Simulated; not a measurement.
Input

```
crystal:
  periodic: [false, false, false]
  atoms:
    - {symbol: C, position_ang: [-1.769382, -1.750088, 0.573052]}
    - {symbol: Ga, position_ang: [-0.126955, -0.620182, 0.568038]}
    - {symbol: "N", position_ang: [-0.448692, 1.258793, -0.259170]}
    - {symbol: Sn, position_ang: [1.465918, 1.333164, 1.092480]}
    - {symbol: H, position_ang: [-1.237020, 1.878894, -0.034434]}
    - {symbol: H, position_ang: [0.091528, 0.585970, 2.193962]}
    - {symbol: H, position_ang: [-2.005156, -2.055239, -0.466475]}
    - {symbol: H, position_ang: [-0.235171, 1.363834, -1.257841]}
    - {symbol: H, position_ang: [-1.627618, -2.658857, 1.188694]}
    - {symbol: H, position_ang: [-2.621264, -1.163708, 0.972256]}
basis:
  gaussian:
    orbitals: def2-TZVPD
hamiltonian:
  xc: pbe0
output: {forces: true, orbitals: {seedname: orbitals}}
```

Command:

```sh
dft run input.yaml --threads 2 --pin off --max-ram 4350MiB --events-out events.jsonl --progress --plain --runs-dir runs
```

Geometry: PBE-D3(BJ)/def2-SVP; core potentials replace the inner electrons of Sn.

Level of theory: isolated molecule in a Gaussian basis; Kohn-Sham density functional theory, functional PBE0.

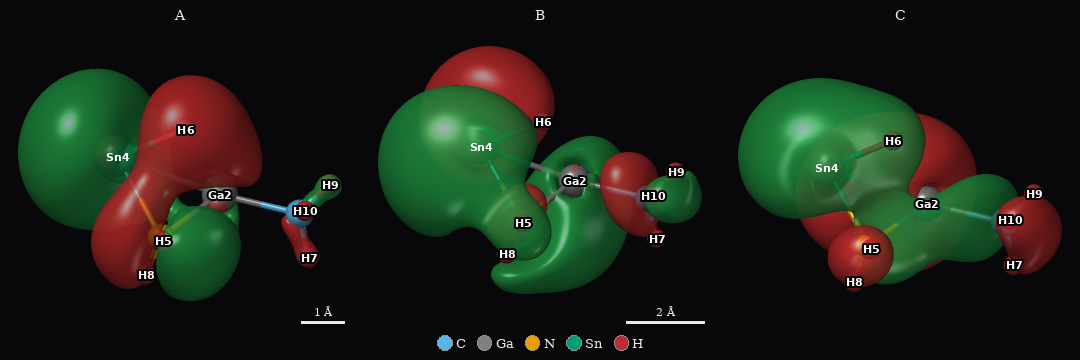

CH6GaNSn. Three frontier orbitals at ±0.05 Å⁻³ᐟ² (green and red are the two phases), in no order.

> Which picture is the HOMO−1, the HOMO and the LUMO?

A is the HOMO−1 (−7.13 eV). By Hirshfeld shares it lies mainly on Sn4 (about 50 %), N3 (about 25 %), H6 (about 15 %) and Ga2 (about 10 %). C is the HOMO (−5.32 eV). By Hirshfeld shares it lies mainly on Sn4 (about 40 %), Ga2 (about 35 %) and C1 (about 5 %). B is the LUMO (−1.34 eV). It lies mainly on Sn4 (about 55 %) and Ga2 (about 25 %).

> What is the HOMO–LUMO gap?

3.98 eV between the orbital energies.

Cost: the run behind this (10 atoms in its input) needed 6 s on 2 threads of Intel Xeon 6975P-C (Granite Rapids). The host was shared, so the time is rough. The program was a development build.
